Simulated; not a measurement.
# Distances in amorphous Zn₀.₃₈Cd₀.₆₂Se₀.₃₅S₀.₆₅

Amorphous Zn₀.₃₈Cd₀.₆₂Se₀.₃₅S₀.₆₅ at 4.70 g/cm³. The cell comes from a melt at 2500 K, run with the Stillinger–Weber potential of Zhou and co-workers (2013) and cooled to 300 K at 100 K/ps, then annealed at 700 K for 50 ps; the structure is a snapshot at 300 K. The density was set from the start. g(r) compares the number of pairs at each distance with that of a uniform spread of atoms; distances are smeared by 0.05 Å. Other pairs aren't drawn.

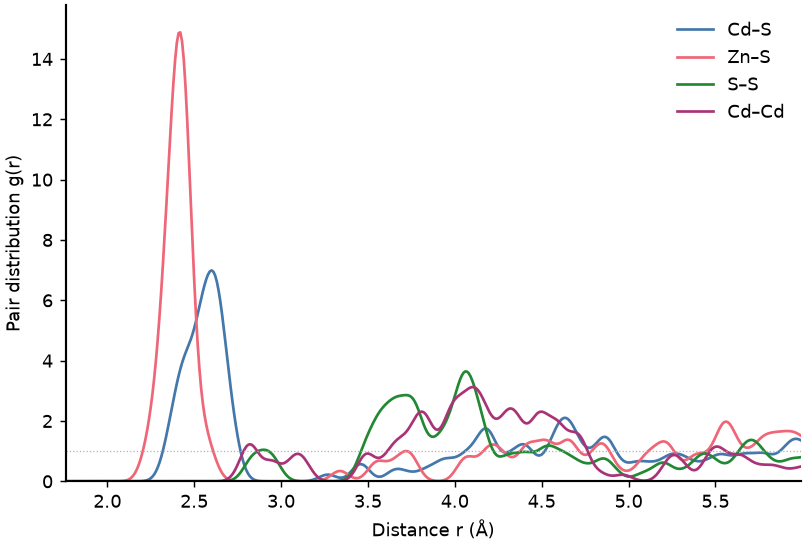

The Cd–S bonds average 2.56 Å, with a spread of 0.10 Å, and no Cd–S pair lies between 2.74 and 3.26 Å, so neighbours can be counted without a choice of cutoff: 2.10 for each Cd atom on average. Its Se neighbours aren't counted here. The Zn–S bonds average 2.41 Å, with a spread of 0.07 Å, and no Zn–S pair lies between 2.59 and 3.34 Å, so neighbours can be counted without a choice of cutoff: 2.69 for each Zn atom on average. Its Se neighbours aren't counted here. The curves end at 6.0 Å, half the width of the periodic box.

Unless a measurement is named, the values are calculated.

Cost of the run (SCF, PBE, Zn13Cd21Se12S22, 68 atoms, k-mesh 1×1×1, cutoff 420 eV): 21 s of wall time on 16 threads of Arm Neoverse N1, shared host.
